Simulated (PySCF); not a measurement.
# One shape, several levels: Si5H10 (SMILES [SiH2]1[SiH2][SiH2][SiH2][SiH2]1)

Wanted: a comparison of 6 runs (BHLYP/6-31G*, PBE/6-31G*, PBE0/6-31G*, SVWN5/6-31G*, TPSS/6-31G*, revPBE/6-31G*) of Si5H10. Input form: a Python script.

The results are computed with PySCF 2.14.0.

## (1) The system as given

Si5H10: 15 atoms, total charge 0, spin state singlet. SMILES: `[SiH2]1[SiH2][SiH2][SiH2][SiH2]1`. The shape is that of a PBE0-D4/def2-TZVP optimisation. This is one conformer, not always the lowest.

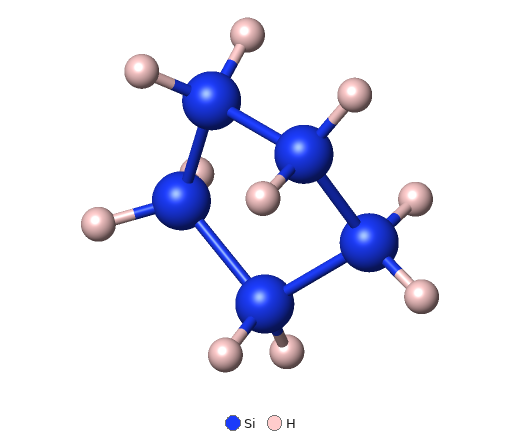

The structure, seen from a chosen angle (silicon blue, hydrogen pink).

## (2) The energy at BHLYP/6-31G(d) (spherical functions) (run 1)

input.xyz

```xyz
15
H10Si5
Si    -1.084060     1.459050     0.707660
Si    -0.059090    -0.250640     1.935200
Si     1.685310    -0.847370     0.493250
Si     0.606660    -0.977730    -1.585910
Si    -1.132210     0.611030    -1.483210
H     -0.194180     2.654660     0.740620
H     -2.428560     1.852980     1.210560
H      0.385250     0.161940     3.294480
H     -1.000910    -1.399120     2.063570
H      2.395090    -2.100510     0.869400
H      2.671440     0.270290     0.461680
H      0.014450    -2.335600    -1.746080
H      1.530020    -0.729740    -2.727130
H     -0.952370     1.690690    -2.492650
H     -2.436840    -0.059940    -1.741430
```

run.py

```python
from pyscf import gto, dft

mol = gto.Mole()
mol.atom = 'input.xyz'
mol.basis = '6-31g*'
mol.max_memory = 1860
mol.charge = 0
mol.spin = 0
mol.verbose = 4
mol.build()

myscf = dft.RKS(mol, xc='bhandhlyp')
myscf.conv_tol = 1e-10
myscf.grids.level = 5
myscf.kernel()
if not myscf.converged:
    myscf = myscf.newton().run(myscf.mo_coeff, myscf.mo_occ)

etot = myscf.e_tot
print(f'total energy: {etot:.8f} hartree')
```

Run with:

```
$ OMP_NUM_THREADS=1 python run.py
```

What it wrote:

```text
PySCF version 2.14.0

[... 79 lines left out ...]
converged SCF energy = -1453.37647674996
total energy: -1453.37647675 hartree
```

Wall time 75 s (1 thread of Intel Xeon at 2.50GHz (Skylake/Cascade Lake), shared host); peak memory 0.62 GiB.

## (3) A single-point energy at PBE/6-31G(d) (spherical functions) (run 2)

input.py

```python
from pyscf import gto, dft

molecule = gto.Mole()
molecule.atom = [
    ('Si', (-1.084060, 1.459050, 0.707660)),
    ('Si', (-0.059090, -0.250640, 1.935200)),
    ('Si', (1.685310, -0.847370, 0.493250)),
    ('Si', (0.606660, -0.977730, -1.585910)),
    ('Si', (-1.132210, 0.611030, -1.483210)),
    ('H', (-0.194180, 2.654660, 0.740620)),
    ('H', (-2.428560, 1.852980, 1.210560)),
    ('H', (0.385250, 0.161940, 3.294480)),
    ('H', (-1.000910, -1.399120, 2.063570)),
    ('H', (2.395090, -2.100510, 0.869400)),
    ('H', (2.671440, 0.270290, 0.461680)),
    ('H', (0.014450, -2.335600, -1.746080)),
    ('H', (1.530020, -0.729740, -2.727130)),
    ('H', (-0.952370, 1.690690, -2.492650)),
    ('H', (-2.436840, -0.059940, -1.741430)),
]
molecule.basis = '6-31g*'
molecule.charge = 0
molecule.verbose = 4
molecule.max_memory = 1860
molecule.build()

mf = dft.RKS(molecule)
mf.xc = 'pbe'
mf.conv_tol = 1e-10
mf.grids.level = 5
mf.kernel()
if not mf.converged:
    mf = mf.newton().run(mf.mo_coeff, mf.mo_occ)

etot = mf.e_tot
print(f'total energy: {etot:.8f} hartree')
```

Run with:

```
$ OMP_NUM_THREADS=1 python input.py
```

What it wrote:

```text
PySCF version 2.14.0

[... 84 lines left out ...]
converged SCF energy = -1452.61547574205
total energy: -1452.61547574 hartree
```

Wall time 1.8 min (1 thread of Intel Xeon at 2.50GHz (Skylake/Cascade Lake), shared host); peak memory 0.61 GiB.

## (4) The energy at PBE0/6-31G(d) (spherical functions) (run 3)

input.py

```python
# [SiH2]1[SiH2][SiH2][SiH2][SiH2]1
from pyscf import gto, dft

system = gto.Mole()
system.atom = '''
Si    -2.048577     2.757205     1.337284
Si    -0.111664    -0.473641     3.656998
Si     3.184774    -1.601297     0.932107
Si     1.146421    -1.847642    -2.996936
Si    -2.139567     1.154679    -2.802861
H     -0.366947     5.016580     1.399569
H     -4.589313     3.501625     2.287627
H      0.728017     0.306022     6.225665
H     -1.891446    -2.643954     3.899582
H      4.526064    -3.969389     1.642928
H      5.048290     0.510774     0.872449
H      0.027307    -4.413644    -3.299613
H      2.891319    -1.379009    -5.153529
H     -1.799718     3.194941    -4.710426
H     -4.604960    -0.113270    -3.290826
'''
system.basis = '6-31g*'
system.max_memory = 1860
system.verbose = 3
system.unit = 'bohr'
system.charge = 0
system.build()

mf = dft.RKS(system, xc='pbe0')
mf.grids.level = 5
mf.conv_tol = 1e-10
mf.kernel()
if not mf.converged:
    mf = mf.newton().run(mf.mo_coeff, mf.mo_occ)

e_final = mf.e_tot
print('Final energy', e_final)
```

Run with:

```
$ OMP_NUM_THREADS=1 python input.py
```

What it wrote:

```text
converged SCF energy = -1452.77741814012
Final energy -1452.7774181401192
```

Run time: 78 s. Hardware: 1 thread of Intel Xeon at 2.50GHz (Skylake/Cascade Lake), shared host; peak memory 0.62 GiB.

Runs 4 to 5 aren't shown in full; the table further down has their settings and results.

## (5) A single-point energy at revPBE/6-31G(d) (spherical functions) (run 6)

calc.py

```python
from pyscf import gto, dft

system = gto.Mole()
system.atom = '''
Si    -2.048577     2.757205     1.337284
Si    -0.111664    -0.473641     3.656998
Si     3.184774    -1.601297     0.932107
Si     1.146421    -1.847642    -2.996936
Si    -2.139567     1.154679    -2.802861
H     -0.366947     5.016580     1.399569
H     -4.589313     3.501625     2.287627
H      0.728017     0.306022     6.225665
H     -1.891446    -2.643954     3.899582
H      4.526064    -3.969389     1.642928
H      5.048290     0.510774     0.872449
H      0.027307    -4.413644    -3.299613
H      2.891319    -1.379009    -5.153529
H     -1.799718     3.194941    -4.710426
H     -4.604960    -0.113270    -3.290826
'''
system.verbose = 4
system.max_memory = 1860
system.charge = 0
system.unit = 'bohr'
system.basis = '6-31g*'
system.build()

ks = dft.RKS(system, xc='revpbe')
ks.conv_tol = 1e-10
ks.grids.level = 5
ks.kernel()
if not ks.converged:
    ks = ks.newton().run(ks.mo_coeff, ks.mo_occ)

e_tot = ks.e_tot
print('E = %.10f Eh' % e_tot)
```

Run with:

```
$ OMP_NUM_THREADS=1 python calc.py
```

What it wrote:

```text
PySCF version 2.14.0

[... 83 lines left out ...]
converged SCF energy = -1453.08196958635
E = -1453.0819695864 Eh
```

Run time: 1.7 min. Hardware: 1 thread of Intel Xeon at 2.50GHz (Skylake/Cascade Lake), shared host; peak memory 0.61 GiB.

## (6) The series

```
run                                level   energy (Eh)  dipole moment (D)  HOMO energy (eV)  LUMO energy (eV)  wall time
  1   BHLYP/6-31G* (spherical functions)  -1453.376477               0.09             -8.47              0.33       75 s
  2     PBE/6-31G* (spherical functions)  -1452.615476               0.05             -6.58             -1.38    1.8 min
  3    PBE0/6-31G* (spherical functions)  -1452.777418               0.07             -7.62             -0.65       78 s
  4   SVWN5/6-31G* (spherical functions)  -1447.514994               0.05             -6.63             -1.48       68 s
  5    TPSS/6-31G* (spherical functions)  -1453.521593               0.07             -6.72             -1.32    2.4 min
  6  revPBE/6-31G* (spherical functions)  -1453.081970               0.06             -6.56             -1.33    1.7 min
```

## (7) What came out

| quantity | value |
| --- | --- |
| run 6: total energy | -1453.08197 Eh |
| run 6: dipole moment | 0.06 D |
| run 6: HOMO energy | -6.56 eV |
| run 6: LUMO energy | -1.33 eV |
| run 6: HOMO–LUMO gap | 5.23 eV |

**Reading.** The dipole moment (its size) runs from 0.05 D (SVWN5/6-31G*) to 0.09 D (BHLYP/6-31G*). The HOMO–LUMO gap runs from 5.15 eV (SVWN5/6-31G*) to 8.80 eV (BHLYP/6-31G*). Totals of different functionals can't be ranked against each other. All runs together took 9.6 min, the longest 2.4 min.
